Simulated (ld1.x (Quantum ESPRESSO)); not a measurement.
**A PAW potential for Sc, from input to tests**

Task: generate the file, and judge it by its errors in other configurations, its logarithmic derivatives, its ghosts and its cutoff.

Method: ld1.x (Quantum ESPRESSO) 7.5, LDA (PW92), scalar-relativistic.

### Step 1. Settings

Typed settings, in words:

```json
{
  "element": "scandium (Sc, Z = 21)",
  "type": "PAW",
  "frozen core": "[Ne]",
  "valence charge": "11",
  "reference configuration": "3s2 3p6 3d1 4s2 4p0",
  "partial waves": "3s (bound): rcut 2.05, rcutus 2.20 bohr; 4s (bound): rcut 2.05, rcutus 2.20 bohr; 3p (bound): rcut 1.70, rcutus 1.80 bohr; 4p (bound, empty): rcut 1.70, rcutus 1.80 bohr; 3d (bound): rcut 1.40, rcutus 1.85 bohr; 3d channel at 1.15 Ry: rcut 1.40, rcutus 1.85 bohr",
  "local potential": "all-electron potential smoothed inside 2.05 bohr (lloc = -1)",
  "core correction": "a·sin(br)/r model core inside 0.95 bohr",
  "augmentation charge": "BESSEL, radius 1.45 bohr"
}
```

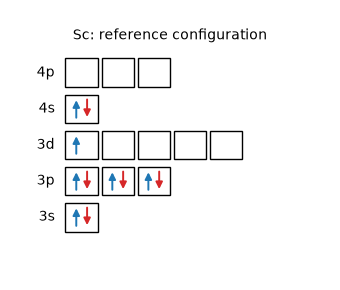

The outer shells as boxes. The arrows follow Hund's rule for the drawing; the calculation itself is spin-unpolarised.

### Step 2. The generation run

Input file Sc.in:

```
 &input
   title='Sc', zed=21., rel=1, dft='PW', iswitch=3,
   config='[Ar] 3d1 4s2 4p0',
   nld=3, rlderiv=2.40, eminld=-6.0, emaxld=5.0, deld=0.02
 /
 &inputp
   pseudotype=3, lpaw=.true., tm=.true., lloc=-1, rcloc=2.05,
   nlcc=.true., rcore=0.95,
   which_augfun='BESSEL', rmatch_augfun=1.45,
   file_pseudopw='Sc.UPF', file_wfcaegen='ae.wfc', file_wfcncgen='nc.wfc', file_beta='beta', file_chi='chi', file_wfcusgen='us.wfc'
 /
6
3S  1  0   2.00   0.00  2.05  2.20  0.0
4S  2  0   2.00   0.00  2.05  2.20  0.0
3P  2  1   6.00   0.00  1.70  1.80  0.0
4P  3  1   0.00   0.00  1.70  1.80  0.0
3D  3  2   1.00   0.00  1.40  1.85  0.0
3D  3  2   0.00   1.15  1.40  1.85  0.0
 &test
   configts(1)='3s2 3p6 3d1 4s2 4p0'
 /
```

Run with:

```sh
$ ld1.x < Sc.in > Sc.out
```

The output, Sc.out (without the banner and most projector matrices):

```text
     Program LD1 v.7.5
     --------------------------- All-electron run ----------------------------

     Sc
     scalar relativistic calculation

     atomic number is 21.00
     dft =PW   lsd =0 sic =0 latt =0  beta=0.20 tr2=1.0E-14
     Exchange-correlation= PW
                           (   1   4   0   0   0   0   0)
     mesh =1173 r(mesh) = 100.03074 a.u. xmin = -7.00 dx = 0.01250
     1 Ry =  13.60569312 eV, c = 137.03599908

     n l     nl                  e(Ry)          e(Ha)          e(eV)
     1 0     1S 1( 2.00)      -322.3023      -161.1512     -4385.1463
     2 0     2S 1( 2.00)       -34.7614       -17.3807      -472.9532
     2 1     2P 1( 6.00)       -28.5192       -14.2596      -388.0240
     3 0     3S 1( 2.00)        -4.0214        -2.0107       -54.7137
     3 1     3P 1( 6.00)        -2.4671        -1.2336       -33.5672
     3 2     3D 1( 1.00)        -0.2518        -0.1259        -3.4262
     4 0     4S 1( 2.00)        -0.3155        -0.1577        -4.2925
     4 1     4P 1( 0.00)        -0.1117        -0.0559        -1.5203

     final scf error:  7.1E-15 reached in  33 iterations

     Etot =   -1524.639447 Ry,    -762.319723 Ha,  -20743.776439 eV

     Ekin =    1535.300184 Ry,     767.650092 Ha,   20888.823159 eV
     Encl =   -3625.382173 Ry,   -1812.691087 Ha,  -49325.837303 eV
     Eh   =     639.630162 Ry,     319.815081 Ha,    8702.611703 eV
     Exc  =     -74.187620 Ry,     -37.093810 Ha,   -1009.373997 eV

     normalization and overlap integrals

     s(1S/1S) =  1.000000  <r> =   0.0732  <r2> =    0.0072  r(max) =   0.0476
     s(2S/2S) =  1.000000  <r> =   0.3446  <r2> =    0.1405  r(max) =   0.2845
     s(2P/2P) =  1.000000  <r> =   0.3082  <r2> =    0.1174  r(max) =   0.2329
     s(3S/3S) =  1.000000  <r> =   1.0770  <r2> =    1.3404  r(max) =   0.9213
     s(3P/3P) =  1.000000  <r> =   1.1706  <r2> =    1.6191  r(max) =   0.9685
     s(3D/3D) =  1.000000  <r> =   1.8552  <r2> =    4.7245  r(max) =   1.0974
     s(4S/4S) =  1.000000  <r> =   3.6861  <r2> =   15.6489  r(max) =   3.0587
     s(4P/4P) =  1.000000  <r> =   4.9955  <r2> =   29.1847  r(max) =   4.0268

     ------------------------ End of All-electron run ------------------------

     --------------------- Generating PAW atomic setup --------------------

      Generating local potential from pseudized AE potential:
      Matching radius rcloc =   2.0500

      Local pseudo, rcloc= 2.025 Estimated cut-off energy=     5.98 Ry

      Computing core charge for nlcc:

       r > 0.96 : true rho core
       r < 0.96 : rho core = a sin(br)/r    a=   0.47  b=   2.99

      Integrated core pseudo-charge :   0.17
      Wfc-us  3S rcutus= 2.183  Estimated cut-off energy=    11.89 Ry
      Wfc-us  4S rcutus= 2.183  Estimated cut-off energy=    24.63 Ry
      Wfc-us  3P rcutus= 1.787  Estimated cut-off energy=    26.04 Ry
      Wfc-us  4P rcutus= 1.787  Estimated cut-off energy=    47.59 Ry
      Wfc-us  3D rcutus= 1.832  Estimated cut-off energy=    33.93 Ry
      Wfc-us  3D rcutus= 1.832  Estimated cut-off energy=    51.47 Ry

     Required augmentation: BESSEL   radius:    1.450000
     Suggested rho cutoff for augmentation:  46.39 Ry

     Estimated PAW energy = -153.068795 Ryd

     The PAW screened D coefficients
    -1.14286     1.28556     0.00000     0.00000     0.00000     0.00000
     1.28556     0.69728     0.00000     0.00000     0.00000     0.00000
     0.00000     0.00000    -1.79579    -0.30234     0.00000     0.00000
     0.00000     0.00000    -0.30234    -0.16232     0.00000     0.00000
     0.00000     0.00000     0.00000     0.00000    -0.86853    -0.60603
     0.00000     0.00000     0.00000     0.00000    -0.60603    -0.47369

     The PAW descreened D coefficients (US)
     0.90020    -0.66852     0.00000     0.00000     0.00000     0.00000
    -0.66852    -1.35933     0.00000     0.00000     0.00000     0.00000
     0.00000     0.00000    -0.31620    -0.43994     0.00000     0.00000
     0.00000     0.00000    -0.43994    -0.31904     0.00000     0.00000
     0.00000     0.00000     0.00000     0.00000     0.64233     0.53079
     0.00000     0.00000     0.00000     0.00000     0.53079     0.40120

     ------------------- End of pseudopotential generation -------------------

     [... the all-electron block is printed once more ...]


     Computing logarithmic derivative in   2.39707
     Computing logarithmic derivative in   2.39707
     Computing the partial wave expansion
     R is outside the sphere for l=    0 j= 0.00
     R is outside the sphere for l=    0 j= 0.00
     R is outside the sphere for l=    1 j= 0.00
     R is outside the sphere for l=    1 j= 0.00
     R is outside the sphere for l=    2 j= 0.00
     R is outside the sphere for l=    2 j= 0.00

     ---------------------- Testing the pseudopotential ----------------------

     Sc
     scalar relativistic calculation

     atomic number is 21.00   valence charge is 11.00
     dft = SLA  PW   NOGX NOGC   lsd =0 sic =0 latt =0  beta=0.20 tr2=1.0E-14
     mesh =1173 r(mesh) = 100.03074 xmin = -7.00 dx = 0.01250

     n l     nl             e AE (Ry)        e PS (Ry)    De AE-PS (Ry)
     1 0     3S   1( 2.00)       -4.02138       -4.02133       -0.00006
     2 1     3P   1( 6.00)       -2.46714       -2.46709       -0.00006
     3 2     3D   1( 1.00)       -0.25182       -0.25179       -0.00003
     2 0     4S   1( 2.00)       -0.31549       -0.31550        0.00000
     3 1     4P   1( 0.00)       -0.11174       -0.11173       -0.00001

     eps = 3.6E-15  iter = 10

     Etot =   -1524.639447 Ry,    -762.319723 Ha,  -20743.776439 eV
     Etotps =  -153.068779 Ry,     -76.534389 Ha,   -2082.606833 eV

     Ekin =     112.372705 Ry,      56.186353 Ha,    1528.908543 eV
     Encl =    -264.459522 Ry,    -132.229761 Ha,   -3598.155101 eV
     Ehrt =      73.205908 Ry,      36.602954 Ha,     996.017121 eV
     Ecxc =     -74.187870 Ry,     -37.093935 Ha,   -1009.377396 eV
     (Ecc =      -0.108526 Ry,      -0.054263 Ha,      -1.476566 eV)

     ---------------------- End of pseudopotential test ----------------------
```

Run time: 1.3 s. Hardware: 1 thread of Neoverse-V1, shared host. (Generation and the later configuration tests together.)

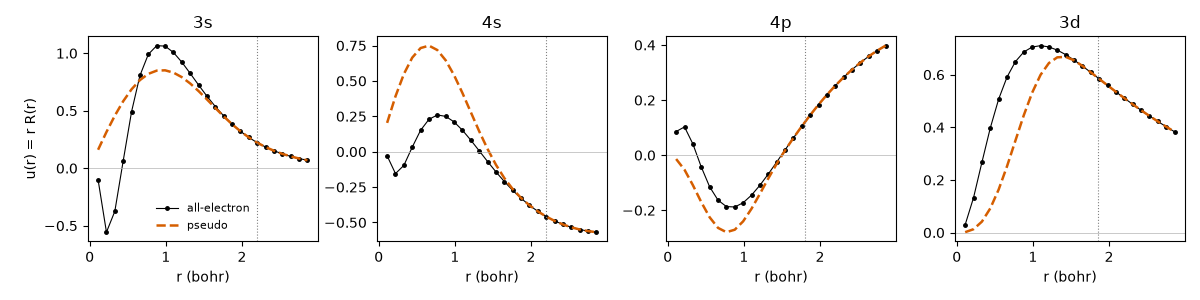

Bound waves of the atom and their pseudo partners (3s, 4s, 4p, 3d), with the matching radii dotted. The curves join 26 sampled radii, too few to resolve the innermost nodes.

### Step 3. Transferability test

Input file Sc.test.in:

```
 &input
   title='Sc', zed=21., rel=1, dft='PW', iswitch=2,
   config='[Ar] 3d1 4s2 4p0'
 /
 &test
   file_pseudo='Sc.UPF', nconf=10,
   configts(1)='3s2 3p6 3d1 4s2 4p0',
   configts(2)='3s2 3p6 3d1 4s1 4p0',
   configts(3)='3s2 3p6 3d1 4s0 4p0',
   configts(4)='3s2 3p6 3d0 4s0 4p0',
   configts(5)='3s1 3p6 3d1 4s2 4p0',
   configts(6)='3s2 3p6 3d2 4s0 4p0',
   configts(7)='3s2 3p6 3d1 4s0 4p1',
   configts(8)='3s2 3p6 3d1 4s1.5 4p0',
   configts(9)='3s2 3p6 3d1 4s2 4p0', lsdts(9)=1,
   configts(10)='3s2 3p6 3d1 4s1 4p0', lsdts(10)=1
 /
```

Run with:

```sh
$ ld1.x < Sc.test.in > Sc.test.out
```

Sc.test.out, the pseudopotential blocks, each with the warnings that came before it (excerpt; [...] marks lines left out):

```text
     ---------------------- Testing the pseudopotential ----------------------

     Sc
     scalar relativistic calculation

     atomic number is 21.00   valence charge is 11.00
     dft =SLA  PW   NOGX NOGC   lsd =0 sic =0 latt =0  beta=0.20 tr2=1.0E-14
     mesh =1173 r(mesh) = 100.03074 xmin = -7.00 dx = 0.01250

     n l     nl             e AE (Ry)        e PS (Ry)    De AE-PS (Ry)
     1 0     3S   1( 2.00)       -4.02138       -4.02133       -0.00006
     2 1     3P   1( 6.00)       -2.46714       -2.46709       -0.00006
     3 2     3D   1( 1.00)       -0.25182       -0.25179       -0.00003
     2 0     4S   1( 2.00)       -0.31549       -0.31550        0.00000
     3 1     4P   1( 0.00)       -0.11174       -0.11173       -0.00001

     eps = 3.7E-15  iter = 10

     Etot =   -1524.639447 Ry,    -762.319723 Ha,  -20743.776439 eV
     Etotps =  -153.068779 Ry,     -76.534389 Ha,   -2082.606833 eV

     Ekin =     112.372705 Ry,      56.186353 Ha,    1528.908543 eV
     Encl =    -264.459522 Ry,    -132.229761 Ha,   -3598.155101 eV
     Ehrt =      73.205908 Ry,      36.602954 Ha,     996.017121 eV
     Ecxc =     -74.187870 Ry,     -37.093935 Ha,   -1009.377396 eV
     (Ecc =      -0.108526 Ry,      -0.054263 Ha,      -1.476566 eV)

     ---------------------- End of pseudopotential test ----------------------

     Warning: n=1, l=0 expected 0 nodes, found 1
     ---------------------- Testing the pseudopotential ----------------------

     Sc
     [...]
     n l     nl             e AE (Ry)        e PS (Ry)    De AE-PS (Ry)
     1 0     3S   1( 2.00)       -4.54185       -4.47783       -0.06401  !
     2 1     3P   1( 6.00)       -2.98691       -2.92862       -0.05829  !
     3 2     3D   1( 1.00)       -0.75184       -0.72223       -0.02961  !
     2 0     4S   1( 1.00)       -0.73155       -0.74274        0.01119  !
     3 1     4P   1( 0.00)       -0.47563       -0.47163       -0.00400

     eps = 1.3E-15  iter = 26

     Etot =   -1524.120473 Ry,    -762.060237 Ha,  -20736.715438 eV
     Etotps =  -152.531670 Ry,     -76.265835 Ha,   -2075.299099 eV
     dEtot_ae =       0.518974 Ry
     dEtot_ps =       0.537109 Ry,   Delta E=      -0.018135 Ry

     [...]
     ---------------------- End of pseudopotential test ----------------------
```

8 tests gave no usable energy difference (3s2 3p6 3d1 4s0 4p0; 3s2 3p6 3d0 4s0 4p0; 3s1 3p6 3d1 4s2 4p0; 3s2 3p6 3d2 4s0 4p0; others); the test run stopped with "negative rho".

The tests as a table, with energies relative to 3s2 3p6 3d1 4s2 4p0. A star marks tests that logged a warning.

```csv
valence configuration,charge,ΔE all-electron (eV),error AE − PS (meV)
3s2 3p6 3d1 4s1 4p0 *,+1,7.061,-247
```

### Step 4. Does it scatter like the atom?

Taken from the files of the generation run. The phase is arctan(r·u′/u) with u = r·R, unwrapped, with energies in Ry. A pole is an energy at which the radial function vanishes at the test radius. The pseudo phase is shifted by a multiple of π to meet the all-electron one at the reference energy. Levels narrower than the energy grid can be missing from the poles. Left out: s, where the overlap operator is not positive , so their phases aren't trusted. The last column is the largest difference on the grid between −1 and +1 Ry.

```tsv
channel	radius (bohr)	reference (Ry)	poles AE	poles PS	window around the reference with phases within 0.05 rad (Ry)	largest difference near zero (rad)
p	2.40	-0.11	-2.29, 4.78	-2.29, 4.64	the whole range	0.001
d	2.40	-0.25	0.26	0.26	the whole range	0.000
```

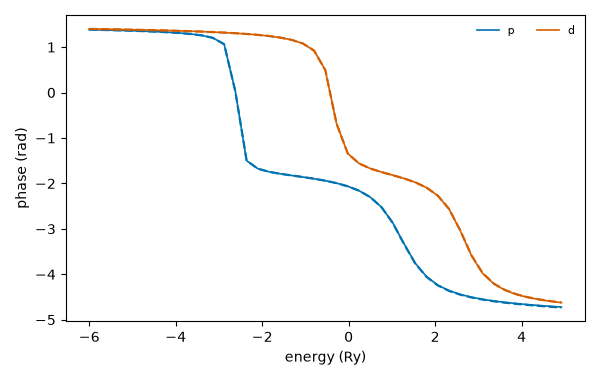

All-electron (solid) and pseudo (dashed) phases against energy.

### Step 5. Plane-wave convergence, by spherical Bessel functions

A separate test, outside the generator: the pseudo-atom's Hamiltonian at the reference potential is diagonalised in spherical Bessel functions j_l(qr) that vanish at 20 bohr, with q² up to the cutoff.

No cutoffs are read. The overlap operator is not positive in s (lowest eigenvalue -0.292), so the test is not defined there. The ghost test is not conclusive.

### Step 6. Results

```
                                                quantity                                                                              value
                                                 cutoffs                                                                     not determined
                                            bound ghosts                                                                     not determined
                            largest test error (AE − PS)  -247 meV, for 3s2 3p6 3d1 4s1 4p0 (this test logged a warning) (8 tests unsolved)
largest phase difference near zero energy, channels read                                                                          0.001 rad
         lowest eigenvalue of the overlap (Bessel basis)                                                                         -0.292 (s)
```

In words: The overlap operator is not positive definite in s, so a plane-wave run would break down once the basis is large enough. The worst unpolarised test, 3s2 3p6 3d1 4s1 4p0, is off by 247 meV on 7.1 eV; by total energies transferability rates as poor. The test run broke off, so later configurations gave nothing; the verdict rests on few tests. No cutoffs are read. Ghosts could not be judged. Near zero energy the phases of the channels with partial waves that could be evaluated agree within 0.001 rad. All of this concerns the isolated atom, not yet a solid.
